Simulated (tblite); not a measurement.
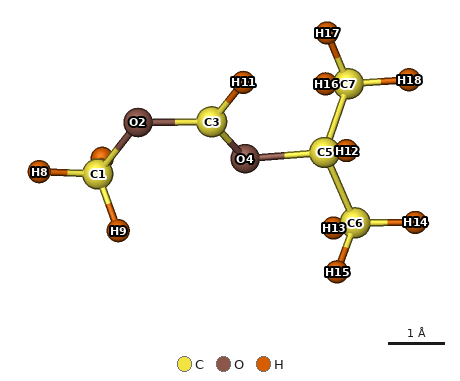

This is the input geometry for a relaxation of C5H11O2 (multiplicity 2). Style: ball-and-stick. Shown at a tilt.

All numbers below come from GFN2-xTB geometry optimisation, gas phase (tblite).

```xyz
18

C     3.0034    0.2557   -0.1759
O     2.2163    1.4534   -0.0743
C     0.8874    1.2055   -0.0676
O     0.3166   -0.0201   -0.0196
C    -1.1133   -0.0120   -0.1087
C    -1.5379   -1.3392   -0.7392
C    -1.7285    0.1533    1.2664
H     4.0572    0.5477   -0.1919
H     2.7722   -0.2764   -1.1043
H     2.8321   -0.3942    0.6955
H     0.2693    2.0889    0.0351
H    -1.4523    0.7948   -0.7777
H    -1.1985   -2.1819   -0.1167
H    -2.6156   -1.4004   -0.8505
H    -1.0772   -1.4507   -1.7219
H    -1.3800   -0.6334    1.9612
H    -1.4368    1.1095    1.7207
H    -2.8232    0.1058    1.2242
```

> Where does the relaxation end?

The largest move after the best rigid fit is that of H8, 1.30 Å. By element the largest moves are H 1.30 Å, O 0.77 Å, C 0.68 Å. Some distances before and after: C1–O2 1.437 → 1.408 Å, O2–C3 1.352 → 1.373 Å, C7–H16 1.106 → 1.088 Å, C5–C7 1.515 → 1.528 Å. Among the angles between lasting bonds that change: O2–C3–O4 125.5° → 119.4°, O2–C3–H11 114.3° → 111.3°, C1–O2–C3 112.7° → 115.7°. Among other motions, groups turn about C3–O4 by about 55°. After 179 geometry steps the energy has fallen by 22.3 kJ/mol.

The structure at the end:

```xyz
18

C     2.7108    0.2860    0.2852
O     1.9228    1.4310    0.0614
C     0.8263    1.2509   -0.7457
O     0.2114    0.0424   -0.7751
C    -1.1263   -0.0209   -0.2569
C    -1.7394   -1.3205   -0.7589
C    -1.1161    0.0551    1.2688
H     3.4924    0.5849    0.9808
H     3.1585   -0.0662   -0.6500
H     2.1153   -0.5252    0.7137
H     0.2199    2.1462   -0.7907
H    -1.6874    0.8377   -0.6584
H    -1.1713   -2.1667   -0.3814
H    -2.7688   -1.4010   -0.4207
H    -1.7181   -1.3478   -1.8448
H    -0.6126   -0.8156    1.6831
H    -0.5916    0.9503    1.5977
H    -2.1347    0.0858    1.6466
```

After the run, drawn alike:

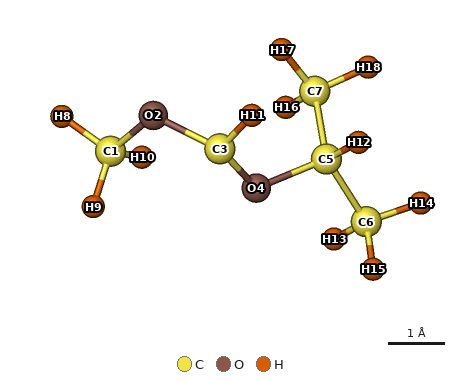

The GFN2-xTB geometry optimisation behind this (18 atoms in its input) took 1 s of wall time on one thread of Arm Neoverse V1, with a peak memory of 0.18 GiB. The host was shared, so the time is rough.
